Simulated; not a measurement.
# GeH₆O₂: molecular dynamics (part 1 of 5)

The run: molecular dynamics of GeH₆O₂. Method and program: RKS BLYP-D4/def2-SVP.

It belongs to a series of runs on one base structure; here: dynamics from the highest image of the converged band. Figures and captions count atoms from 1; the log counts them from 0 in places.

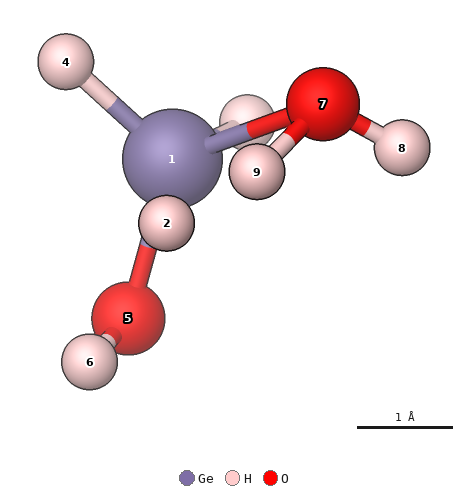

Figure 1. The structure as given in the input (ball-and-stick view, seen at a tilt; atoms are numbered from 1 in the order of the input). Sticks mark near contacts.

### The input
```yaml
crystal:
  periodic: [false, false, false]
  atoms:
    - { symbol: Ge, position_ang: [0.049142, -0.355156, -0.135649] }
    - { symbol: H, position_ang: [-0.803416, -0.815777, 1.598974] }
    - { symbol: H, position_ang: [1.072201, -0.647055, -1.275161] }
    - { symbol: H, position_ang: [-0.005373, 1.155014, 0.210437] }
    - { symbol: O, position_ang: [-1.396605, -1.123281, -0.908045] }
    - { symbol: H, position_ang: [-2.131037, -1.148443, -0.261842] }
    - { symbol: O, position_ang: [1.314996, -1.176933, 1.285868] }
    - { symbol: H, position_ang: [1.578551, -2.094913, 1.054425] }
    - { symbol: H, position_ang: [0.226442, -1.157154, 1.752095] }
basis:
  gaussian: { orbitals: def2-SVP }
hamiltonian:
  xc: blyp
  dispersion: d4
md:
  timestep: 0.5
  n_steps: 200
  ensemble: nve
  temperature: 300.0
  initial_velocities: maxwell_boltzmann
  seed: 9130
```

Machine: 2 threads of Arm Neoverse V1, 24 GiB of memory available, shared host.

Launched with:
```bash
dft run input.yaml --threads 2 --pin off --max-ram 3072MiB --backend cpu --events-out ev --progress --plain --runs-dir out
```

### Log
```
Engine: dft, aarch64-unknown-linux-gnu
Functional definition: BLYP
  parameter beta = 0.0042
  parameter a = 0.04918
  parameter b = 0.132
  parameter c = 0.2533
  parameter d = 0.349
  exchange = b88_x(beta = beta)
  correlation = lyp_c(a = a, b = b, c = c, d = d)
985 factors; their error is unknown
mean field evaluation 1: about -60687.9421 eV, gradient 7.9e1 eV
mean field evaluation 2: about -60618.1613 eV, gradient 1.9e2 eV
mean field evaluation 4: about -60697.6880 eV, gradient 2.2e1 eV
mean field evaluation 8: about -60698.5622 eV, gradient 8.0e-2 eV
mean field evaluation 16: about -60698.5142 eV, gradient 1.7e-5 eV
mean field -60698.51416862 eV, -2230.6292527663 hartree, gradient 1.7e-5 eV, S^2 0.000000; 0 other end points of the search recorded, 0 dependent functions left out
the calculation of the forces begins
reference -60698.51448664 eV, -2230.6292644530 hartree; 27, 27 occupied and 63, 63 virtual orbitals, 985 factors
md step     0: t =     0.00 fs  T =   300.0 K  F+E_penalty+E_count = -60698.81985520 eV  E_kin = 0.271446 eV  conserved = -60698.54840920 eV  (27 SCF iters)
these checks for a lower state are left out or cut short: starts, cluster_reference, orbital_swaps, neighbouring_geometries, increment
985 factors; their error is unknown
mean field -60698.50621265 eV, -2230.6289603897 hartree, gradient 1.1e-5 eV, S^2 0.000000; 0 other end points of the search recorded, 0 dependent functions left out
the calculation of the forces begins
reference -60698.50653148 eV, -2230.6289721064 hartree; 27, 27 occupied and 63, 63 virtual orbitals, 985 factors
md step     1: t =     0.50 fs  T =   291.9 K  F+E_penalty+E_count = -60698.81242773 eV  E_kin = 0.264116 eV  conserved = -60698.54831152 eV  (31 SCF iters, 3 dispersion substeps)
[... from here on the SCF iterations and repeated set-up lines of each step are left out, up to the last step ...]
md step     2: t =     1.00 fs  T =   269.7 K  F+E_penalty+E_count = -60698.79202705 eV  E_kin = 0.244010 eV  conserved = -60698.54801737 eV  (31 SCF iters, 3 dispersion substeps)
md step     3: t =     1.50 fs  T =   238.5 K  F+E_penalty+E_count = -60698.76341452 eV  E_kin = 0.215795 eV  conserved = -60698.54761962 eV  (31 SCF iters, 3 dispersion substeps)
md step     4: t =     2.00 fs  T =   205.3 K  F+E_penalty+E_count = -60698.73300528 eV  E_kin = 0.185786 eV  conserved = -60698.54721885 eV  (31 SCF iters, 3 dispersion substeps)
md step     5: t =     2.50 fs  T =   177.2 K  F+E_penalty+E_count = -60698.70722663 eV  E_kin = 0.160315 eV  conserved = -60698.54691125 eV  (30 SCF iters, 3 dispersion substeps)
md step     6: t =     3.00 fs  T =   159.4 K  F+E_penalty+E_count = -60698.69097935 eV  E_kin = 0.144207 eV  conserved = -60698.54677231 eV  (31 SCF iters, 3 dispersion substeps)
md step     7: t =     3.50 fs  T =   154.3 K  F+E_penalty+E_count = -60698.68645462 eV  E_kin = 0.139616 eV  conserved = -60698.54683866 eV  (31 SCF iters, 3 dispersion substeps)
md step     8: t =     4.00 fs  T =   160.8 K  F+E_penalty+E_count = -60698.69261799 eV  E_kin = 0.145535 eV  conserved = -60698.54708334 eV  (31 SCF iters, 3 dispersion substeps)
md step     9: t =     4.50 fs  T =   174.9 K  F+E_penalty+E_count = -60698.70568837 eV  E_kin = 0.158278 eV  conserved = -60698.54741021 eV  (32 SCF iters, 3 dispersion substeps)
md step    10: t =     5.00 fs  T =   191.2 K  F+E_penalty+E_count = -60698.72066933 eV  E_kin = 0.172991 eV  conserved = -60698.54767846 eV  (31 SCF iters, 3 dispersion substeps)
md step    11: t =     5.50 fs  T =   205.3 K  F+E_penalty+E_count = -60698.73349214 eV  E_kin = 0.185722 eV  conserved = -60698.54777047 eV  (31 SCF iters, 3 dispersion substeps)
md step    12: t =     6.00 fs  T =   215.6 K  F+E_penalty+E_count = -60698.74276826 eV  E_kin = 0.195105 eV  conserved = -60698.54766373 eV  (32 SCF iters, 3 dispersion substeps)
md step    13: t =     6.50 fs  T =   223.9 K  F+E_penalty+E_count = -60698.75005625 eV  E_kin = 0.202593 eV  conserved = -60698.54746302 eV  (31 SCF iters, 3 dispersion substeps)
md step    14: t =     7.00 fs  T =   233.1 K  F+E_penalty+E_count = -60698.75824934 eV  E_kin = 0.210912 eV  conserved = -60698.54733697 eV  (30 SCF iters, 3 dispersion substeps)
md step    15: t =     7.50 fs  T =   245.0 K  F+E_penalty+E_count = -60698.76907128 eV  E_kin = 0.221684 eV  conserved = -60698.54738698 eV  (32 SCF iters, 3 dispersion substeps)
md step    16: t =     8.00 fs  T =   258.6 K  F+E_penalty+E_count = -60698.78156529 eV  E_kin = 0.233998 eV  conserved = -60698.54756681 eV  (31 SCF iters, 3 dispersion substeps)
md step    17: t =     8.50 fs  T =   270.8 K  F+E_penalty+E_count = -60698.79274526 eV  E_kin = 0.245014 eV  conserved = -60698.54773083 eV  (28 SCF iters, 3 dispersion substeps)
md step    18: t =     9.00 fs  T =   278.5 K  F+E_penalty+E_count = -60698.79977957 eV  E_kin = 0.252029 eV  conserved = -60698.54775091 eV  (31 SCF iters, 3 dispersion substeps)
md step    19: t =     9.50 fs  T =   281.2 K  F+E_penalty+E_count = -60698.80199777 eV  E_kin = 0.254406 eV  conserved = -60698.54759174 eV  (30 SCF iters, 3 dispersion substeps)
md step    20: t =    10.00 fs  T =   280.9 K  F+E_penalty+E_count = -60698.80149306 eV  E_kin = 0.254183 eV  conserved = -60698.54731055 eV  (30 SCF iters, 3 dispersion substeps)
md step    21: t =    10.50 fs  T =   282.2 K  F+E_penalty+E_count = -60698.80231926 eV  E_kin = 0.255314 eV  conserved = -60698.54700571 eV  (31 SCF iters, 3 dispersion substeps)
md step    22: t =    11.00 fs  T =   290.0 K  F+E_penalty+E_count = -60698.80916245 eV  E_kin = 0.262398 eV  conserved = -60698.54676451 eV  (30 SCF iters, 3 dispersion substeps)
md step    23: t =    11.50 fs  T =   309.1 K  F+E_penalty+E_count = -60698.82628375 eV  E_kin = 0.279638 eV  conserved = -60698.54664576 eV  (31 SCF iters, 3 dispersion substeps)
md step    24: t =    12.00 fs  T =   342.4 K  F+E_penalty+E_count = -60698.85653394 eV  E_kin = 0.309855 eV  conserved = -60698.54667882 eV  (30 SCF iters, 3 dispersion substeps)
md step    25: t =    12.50 fs  T =   390.5 K  F+E_penalty+E_count = -60698.90023146 eV  E_kin = 0.353373 eV  conserved = -60698.54685802 eV  (29 SCF iters, 3 dispersion substeps)
md step    26: t =    13.00 fs  T =   450.6 K  F+E_penalty+E_count = -60698.95489233 eV  E_kin = 0.407755 eV  conserved = -60698.54713763 eV  (29 SCF iters, 3 dispersion substeps)
md step    27: t =    13.50 fs  T =   518.0 K  F+E_penalty+E_count = -60699.01616556 eV  E_kin = 0.468726 eV  conserved = -60698.54743958 eV  (30 SCF iters, 3 dispersion substeps)
md step    28: t =    14.00 fs  T =   587.6 K  F+E_penalty+E_count = -60699.07934558 eV  E_kin = 0.531676 eV  conserved = -60698.54766985 eV  (30 SCF iters, 3 dispersion substeps)
md step    29: t =    14.50 fs  T =   655.6 K  F+E_penalty+E_count = -60699.14095907 eV  E_kin = 0.593205 eV  conserved = -60698.54775418 eV  (30 SCF iters, 3 dispersion substeps)
md step    30: t =    15.00 fs  T =   720.8 K  F+E_penalty+E_count = -60699.19989357 eV  E_kin = 0.652205 eV  conserved = -60698.54768863 eV  (29 SCF iters, 3 dispersion substeps)
md step    31: t =    15.50 fs  T =   784.4 K  F+E_penalty+E_count = -60699.25735320 eV  E_kin = 0.709786 eV  conserved = -60698.54756765 eV  (29 SCF iters, 3 dispersion substeps)
md step    32: t =    16.00 fs  T =   848.5 K  F+E_penalty+E_count = -60699.31530694 eV  E_kin = 0.767762 eV  conserved = -60698.54754532 eV  (30 SCF iters, 3 dispersion substeps)
md step    33: t =    16.50 fs  T =   913.4 K  F+E_penalty+E_count = -60699.37417874 eV  E_kin = 0.826467 eV  conserved = -60698.54771186 eV  (30 SCF iters, 3 dispersion substeps)
md step    34: t =    17.00 fs  T =   976.5 K  F+E_penalty+E_count = -60699.43155205 eV  E_kin = 0.883550 eV  conserved = -60698.54800172 eV  (30 SCF iters, 3 dispersion substeps)
md step    35: t =    17.50 fs  T =  1033.3 K  F+E_penalty+E_count = -60699.48320627 eV  E_kin = 0.934982 eV  conserved = -60698.54822389 eV  (30 SCF iters, 3 dispersion substeps)
md step    36: t =    18.00 fs  T =  1080.6 K  F+E_penalty+E_count = -60699.52593770 eV  E_kin = 0.977726 eV  conserved = -60698.54821194 eV  (28 SCF iters, 3 dispersion substeps)
md step    37: t =    18.50 fs  T =  1118.5 K  F+E_penalty+E_count = -60699.56000261 eV  E_kin = 1.012051 eV  conserved = -60698.54795187 eV  (30 SCF iters, 3 dispersion substeps)
md step    38: t =    19.00 fs  T =  1151.4 K  F+E_penalty+E_count = -60699.58934831 eV  E_kin = 1.041774 eV  conserved = -60698.54757468 eV  (29 SCF iters, 3 dispersion substeps)
md step    39: t =    19.50 fs  T =  1185.3 K  F+E_penalty+E_count = -60699.61970128 eV  E_kin = 1.072452 eV  conserved = -60698.54724932 eV  (28 SCF iters, 3 dispersion substeps)
md step    40: t =    20.00 fs  T =  1225.6 K  F+E_penalty+E_count = -60699.65606968 eV  E_kin = 1.108992 eV  conserved = -60698.54707748 eV  (28 SCF iters, 3 dispersion substeps)
md step    41: t =    20.50 fs  T =  1275.5 K  F+E_penalty+E_count = -60699.70114065 eV  E_kin = 1.154059 eV  conserved = -60698.54708199 eV  (28 SCF iters, 3 dispersion substeps)
md step    42: t =    21.00 fs  T =  1334.7 K  F+E_penalty+E_count = -60699.75487487 eV  E_kin = 1.207636 eV  conserved = -60698.54723865 eV  (28 SCF iters, 3 dispersion substeps)
md step    43: t =    21.50 fs  T =  1400.6 K  F+E_penalty+E_count = -60699.81483395 eV  E_kin = 1.267327 eV  conserved = -60698.54750708 eV  (30 SCF iters, 3 dispersion substeps)
md step    44: t =    22.00 fs  T =  1468.7 K  F+E_penalty+E_count = -60699.87677848 eV  E_kin = 1.328940 eV  conserved = -60698.54783833 eV  (30 SCF iters, 3 dispersion substeps)
md step    45: t =    22.50 fs  T =  1533.2 K  F+E_penalty+E_count = -60699.93544197 eV  E_kin = 1.387274 eV  conserved = -60698.54816769 eV  (30 SCF iters, 3 dispersion substeps)
md step    46: t =    23.00 fs  T =  1588.4 K  F+E_penalty+E_count = -60699.98558611 eV  E_kin = 1.437171 eV  conserved = -60698.54841507 eV  (30 SCF iters, 3 dispersion substeps)
md step    47: t =    23.50 fs  T =  1629.9 K  F+E_penalty+E_count = -60700.02330031 eV  E_kin = 1.474797 eV  conserved = -60698.54850316 eV  (29 SCF iters, 3 dispersion substeps)
md step    48: t =    24.00 fs  T =  1656.5 K  F+E_penalty+E_count = -60700.04720695 eV  E_kin = 1.498816 eV  conserved = -60698.54839125 eV  (29 SCF iters, 3 dispersion substeps)
md step    49: t =    24.50 fs  T =  1669.9 K  F+E_penalty+E_count = -60700.05903961 eV  E_kin = 1.510932 eV  conserved = -60698.54810786 eV  (29 SCF iters, 3 dispersion substeps)
md step    50: t =    25.00 fs  T =  1674.8 K  F+E_penalty+E_count = -60700.06314629 eV  E_kin = 1.515387 eV  conserved = -60698.54775964 eV  (29 SCF iters, 3 dispersion substeps)
md step    51: t =    25.50 fs  T =  1677.0 K  F+E_penalty+E_count = -60700.06488365 eV  E_kin = 1.517406 eV  conserved = -60698.54747804 eV  (29 SCF iters, 3 dispersion substeps)
md step    52: t =    26.00 fs  T =  1681.3 K  F+E_penalty+E_count = -60700.06860927 eV  E_kin = 1.521256 eV  conserved = -60698.54735322 eV  (29 SCF iters, 3 dispersion substeps)
md step    53: t =    26.50 fs  T =  1689.7 K  F+E_penalty+E_count = -60700.07630412 eV  E_kin = 1.528913 eV  conserved = -60698.54739122 eV  (28 SCF iters, 3 dispersion substeps)
md step    54: t =    27.00 fs  T =  1701.9 K  F+E_penalty+E_count = -60700.08743674 eV  E_kin = 1.539909 eV  conserved = -60698.54752755 eV  (29 SCF iters, 3 dispersion substeps)
md step    55: t =    27.50 fs  T =  1715.5 K  F+E_penalty+E_count = -60700.09990844 eV  E_kin = 1.552242 eV  conserved = -60698.54766660 eV  (30 SCF iters, 3 dispersion substeps)
md step    56: t =    28.00 fs  T =  1728.3 K  F+E_penalty+E_count = -60700.11155446 eV  E_kin = 1.563839 eV  conserved = -60698.54771584 eV  (28 SCF iters, 3 dispersion substeps)
md step    57: t =    28.50 fs  T =  1739.5 K  F+E_penalty+E_count = -60700.12159631 eV  E_kin = 1.573964 eV  conserved = -60698.54763251 eV  (30 SCF iters, 3 dispersion substeps)
md step    58: t =    29.00 fs  T =  1750.5 K  F+E_penalty+E_count = -60700.13132253 eV  E_kin = 1.583871 eV  conserved = -60698.54745191 eV  (28 SCF iters, 3 dispersion substeps)
md step    59: t =    29.50 fs  T =  1764.2 K  F+E_penalty+E_count = -60700.14355738 eV  E_kin = 1.596286 eV  conserved = -60698.54727111 eV  (29 SCF iters, 3 dispersion substeps)
md step    60: t =    30.00 fs  T =  1783.7 K  F+E_penalty+E_count = -60700.16116178 eV  E_kin = 1.613964 eV  conserved = -60698.54719763 eV  (29 SCF iters, 3 dispersion substeps)
md step    61: t =    30.50 fs  T =  1810.3 K  F+E_penalty+E_count = -60700.18533989 eV  E_kin = 1.638037 eV  conserved = -60698.54730301 eV  (28 SCF iters, 3 dispersion substeps)
md step    62: t =    31.00 fs  T =  1842.3 K  F+E_penalty+E_count = -60700.21451382 eV  E_kin = 1.666915 eV  conserved = -60698.54759850 eV  (29 SCF iters, 3 dispersion substeps)
md step    63: t =    31.50 fs  T =  1874.6 K  F+E_penalty+E_count = -60700.24417259 eV  E_kin = 1.696144 eV  conserved = -60698.54802825 eV  (28 SCF iters, 3 dispersion substeps)
md step    64: t =    32.00 fs  T =  1900.2 K  F+E_penalty+E_count = -60700.26777304 eV  E_kin = 1.719298 eV  conserved = -60698.54847504 eV  (28 SCF iters, 3 dispersion substeps)
md step    65: t =    32.50 fs  T =  1911.8 K  F+E_penalty+E_count = -60700.27859502 eV  E_kin = 1.729811 eV  conserved = -60698.54878386 eV  (28 SCF iters, 3 dispersion substeps)
md step    66: t =    33.00 fs  T =  1904.7 K  F+E_penalty+E_count = -60700.27218530 eV  E_kin = 1.723376 eV  conserved = -60698.54880939 eV  (28 SCF iters, 3 dispersion substeps)
md step    67: t =    33.50 fs  T =  1878.8 K  F+E_penalty+E_count = -60700.24852095 eV  E_kin = 1.700009 eV  conserved = -60698.54851223 eV  (28 SCF iters, 3 dispersion substeps)
md step    68: t =    34.00 fs  T =  1839.6 K  F+E_penalty+E_count = -60700.21251011 eV  E_kin = 1.664488 eV  conserved = -60698.54802236 eV  (28 SCF iters, 3 dispersion substeps)
md step    69: t =    34.50 fs  T =  1795.2 K  F+E_penalty+E_count = -60700.17193030 eV  E_kin = 1.624334 eV  conserved = -60698.54759636 eV  (28 SCF iters, 3 dispersion substeps)
md step    70: t =    35.00 fs  T =  1753.0 K  F+E_penalty+E_count = -60700.13356495 eV  E_kin = 1.586119 eV  conserved = -60698.54744546 eV  (28 SCF iters, 3 dispersion substeps)
md step    71: t =    35.50 fs  T =  1715.8 K  F+E_penalty+E_count = -60700.10007393 eV  E_kin = 1.552498 eV  conserved = -60698.54757600 eV  (28 SCF iters, 3 dispersion substeps)
md step    72: t =    36.00 fs  T =  1682.2 K  F+E_penalty+E_count = -60700.06988748 eV  E_kin = 1.522082 eV  conserved = -60698.54780553 eV  (28 SCF iters, 3 dispersion substeps)
md step    73: t =    36.50 fs  T =  1648.9 K  F+E_penalty+E_count = -60700.03987536 eV  E_kin = 1.491940 eV  conserved = -60698.54793539 eV  (27 SCF iters, 3 dispersion substeps)
md step    74: t =    37.00 fs  T =  1614.1 K  F+E_penalty+E_count = -60700.00832640 eV  E_kin = 1.460435 eV  conserved = -60698.54789113 eV  (27 SCF iters, 3 dispersion substeps)
md step    75: t =    37.50 fs  T =  1578.7 K  F+E_penalty+E_count = -60699.97613846 eV  E_kin = 1.428411 eV  conserved = -60698.54772720 eV  (27 SCF iters, 3 dispersion substeps)
md step    76: t =    38.00 fs  T =  1545.6 K  F+E_penalty+E_count = -60699.94603229 eV  E_kin = 1.398483 eV  conserved = -60698.54754978 eV  (27 SCF iters, 3 dispersion substeps)
md step    77: t =    38.50 fs  T =  1517.9 K  F+E_penalty+E_count = -60699.92088941 eV  E_kin = 1.373439 eV  conserved = -60698.54745029 eV  (27 SCF iters, 3 dispersion substeps)
md step    78: t =    39.00 fs  T =  1497.3 K  F+E_penalty+E_count = -60699.90228642 eV  E_kin = 1.354812 eV  conserved = -60698.54747487 eV  (25 SCF iters, 3 dispersion substeps)
md step    79: t =    39.50 fs  T =  1483.3 K  F+E_penalty+E_count = -60699.88971812 eV  E_kin = 1.342093 eV  conserved = -60698.54762470 eV  (26 SCF iters, 3 dispersion substeps)
md step    80: t =    40.00 fs  T =  1472.9 K  F+E_penalty+E_count = -60699.88057441 eV  E_kin = 1.332719 eV  conserved = -60698.54785548 eV  (26 SCF iters, 3 dispersion substeps)
md step    81: t =    40.50 fs  T =  1462.0 K  F+E_penalty+E_count = -60699.87088901 eV  E_kin = 1.322810 eV  conserved = -60698.54807852 eV  (25 SCF iters, 3 dispersion substeps)
md step    82: t =    41.00 fs  T =  1446.3 K  F+E_penalty+E_count = -60699.85681393 eV  E_kin = 1.308634 eV  conserved = -60698.54817988 eV  (28 SCF iters, 3 dispersion substeps)
md step    83: t =    41.50 fs  T =  1423.9 K  F+E_penalty+E_count = -60699.83645209 eV  E_kin = 1.288383 eV  conserved = -60698.54806933 eV  (27 SCF iters, 3 dispersion substeps)
md step    84: t =    42.00 fs  T =  1396.5 K  F+E_penalty+E_count = -60699.81127286 eV  E_kin = 1.263539 eV  conserved = -60698.54773418 eV  (27 SCF iters, 3 dispersion substeps)
md step    85: t =    42.50 fs  T =  1369.3 K  F+E_penalty+E_count = -60699.78625112 eV  E_kin = 1.238978 eV  conserved = -60698.54727349 eV  (27 SCF iters, 3 dispersion substeps)
md step    86: t =    43.00 fs  T =  1349.9 K  F+E_penalty+E_count = -60699.76829059 eV  E_kin = 1.221419 eV  conserved = -60698.54687113 eV  (26 SCF iters, 3 dispersion substeps)
md step    87: t =    43.50 fs  T =  1344.7 K  F+E_penalty+E_count = -60699.76338582 eV  E_kin = 1.216674 eV  conserved = -60698.54671142 eV  (26 SCF iters, 3 dispersion substeps)
md step    88: t =    44.00 fs  T =  1356.0 K  F+E_penalty+E_count = -60699.77383955 eV  E_kin = 1.226972 eV  conserved = -60698.54686769 eV  (26 SCF iters, 3 dispersion substeps)
md step    89: t =    44.50 fs  T =  1381.5 K  F+E_penalty+E_count = -60699.79721147 eV  E_kin = 1.249978 eV  conserved = -60698.54723392 eV  (26 SCF iters, 3 dispersion substeps)
md step    90: t =    45.00 fs  T =  1415.0 K  F+E_penalty+E_count = -60699.82791318 eV  E_kin = 1.280322 eV  conserved = -60698.54759081 eV  (26 SCF iters, 3 dispersion substeps)
md step    91: t =    45.50 fs  T =  1450.8 K  F+E_penalty+E_count = -60699.86046133 eV  E_kin = 1.312698 eV  conserved = -60698.54776342 eV  (26 SCF iters, 3 dispersion substeps)
md step    92: t =    46.00 fs  T =  1485.8 K  F+E_penalty+E_count = -60699.89209712 eV  E_kin = 1.344368 eV  conserved = -60698.54772883 eV  (26 SCF iters, 3 dispersion substeps)
md step    93: t =    46.50 fs  T =  1520.3 K  F+E_penalty+E_count = -60699.92319579 eV  E_kin = 1.375603 eV  conserved = -60698.54759273 eV  (26 SCF iters, 3 dispersion substeps)
md step    94: t =    47.00 fs  T =  1556.4 K  F+E_penalty+E_count = -60699.95572814 eV  E_kin = 1.408232 eV  conserved = -60698.54749632 eV  (26 SCF iters, 3 dispersion substeps)
md step    95: t =    47.50 fs  T =  1595.4 K  F+E_penalty+E_count = -60699.99112026 eV  E_kin = 1.443587 eV  conserved = -60698.54753372 eV  (26 SCF iters, 3 dispersion substeps)
md step    96: t =    48.00 fs  T =  1636.8 K  F+E_penalty+E_count = -60700.02876852 eV  E_kin = 1.481049 eV  conserved = -60698.54771982 eV  (26 SCF iters, 3 dispersion substeps)
md step    97: t =    48.50 fs  T =  1677.4 K  F+E_penalty+E_count = -60700.06578009 eV  E_kin = 1.517781 eV  conserved = -60698.54799958 eV  (28 SCF iters, 3 dispersion substeps)
md step    98: t =    49.00 fs  T =  1712.5 K  F+E_penalty+E_count = -60700.09781427 eV  E_kin = 1.549529 eV  conserved = -60698.54828508 eV  (26 SCF iters, 3 dispersion substeps)
md step    99: t =    49.50 fs  T =  1737.3 K  F+E_penalty+E_count = -60700.12043144 eV  E_kin = 1.571925 eV  conserved = -60698.54850631 eV  (26 SCF iters, 3 dispersion substeps)
md step   100: t =    50.00 fs  T =  1748.0 K  F+E_penalty+E_count = -60700.13024710 eV  E_kin = 1.581629 eV  conserved = -60698.54861795 eV  (27 SCF iters, 3 dispersion substeps)
md step   101: t =    50.50 fs  T =  1743.0 K  F+E_penalty+E_count = -60700.12569667 eV  E_kin = 1.577122 eV  conserved = -60698.54857461 eV  (26 SCF iters, 3 dispersion substeps)
md step   102: t =    51.00 fs  T =  1723.5 K  F+E_penalty+E_count = -60700.10774883 eV  E_kin = 1.559427 eV  conserved = -60698.54832145 eV  (26 SCF iters, 3 dispersion substeps)
md step   103: t =    51.50 fs  T =  1694.0 K  F+E_penalty+E_count = -60700.08064364 eV  E_kin = 1.532784 eV  conserved = -60698.54785958 eV  (25 SCF iters, 3 dispersion substeps)
```

Time and hardware: the BLYP-D4/def2-SVP dynamics run behind this (9 atoms in its input) took 4.4 min on 2 threads of Arm Neoverse V1. The machine was shared with other jobs. The program was a development build.
